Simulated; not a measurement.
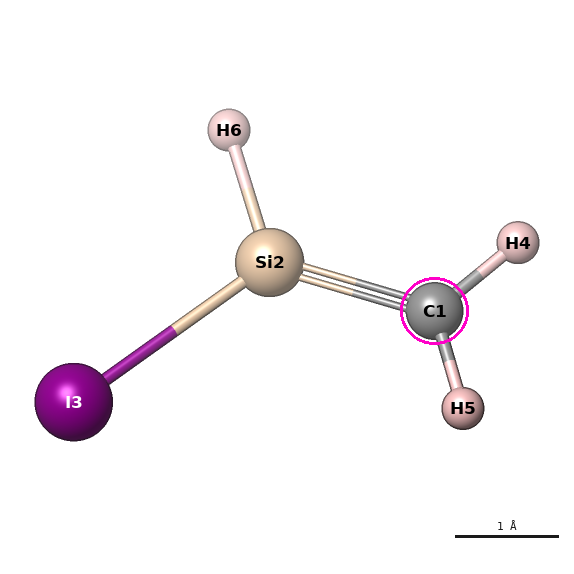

Orthographic view. Atoms fade into the background with distance from the viewer. The computed structure is the end point of a PBE0-D4/def2-TZVP optimisation. No frequency run is at hand to confirm it as a minimum.

Which atoms are bonded to the circled atom?

The circled atom is C1; it is bonded to Si2, H4, H5.

Which two atoms are farthest apart in space?

I3 and H4, 4.62 Å.

Which atom is farthest from the viewer?

H6, 0.8 Å behind the mean position.

Timing: the PBE0-D4/def2-TZVP relaxation behind this (6 atoms in its input) needed 22 s of wall time on 2 threads of Intel Xeon Platinum 8259CL. The host was shared, and the program was a development build.
